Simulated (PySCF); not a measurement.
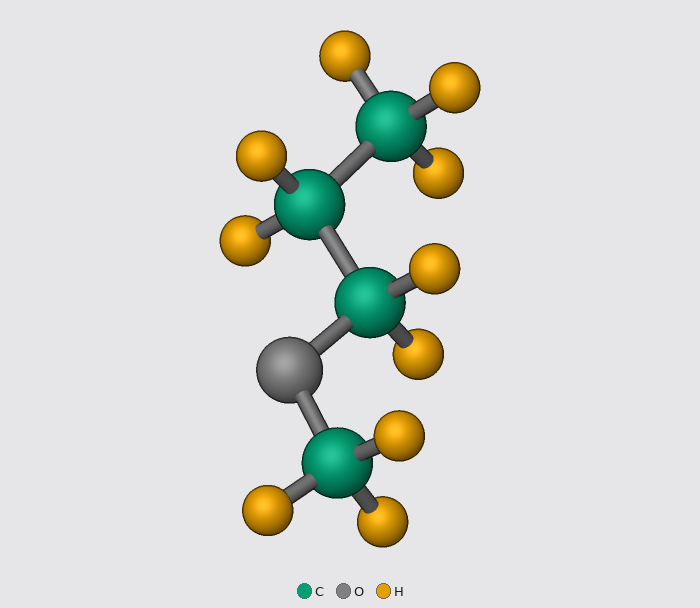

(Drawn from a calculation with PySCF.)

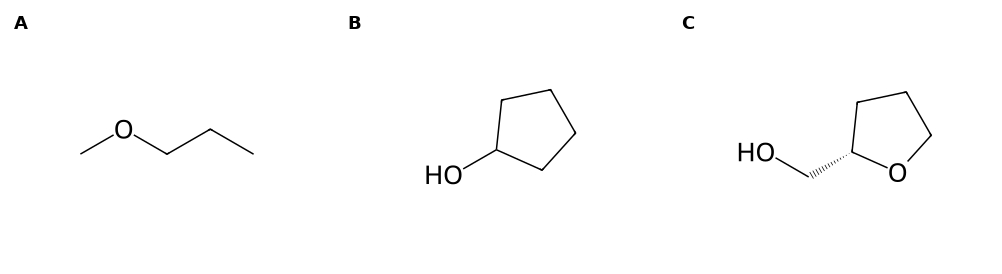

Which structural formula matches the 3D model?

A, `CCCOC`.

Cost: 3 timed runs behind this (inputs of 15 to 17 atoms) took 24 s to 1.9 min of wall time each, on one thread (processor not recorded).
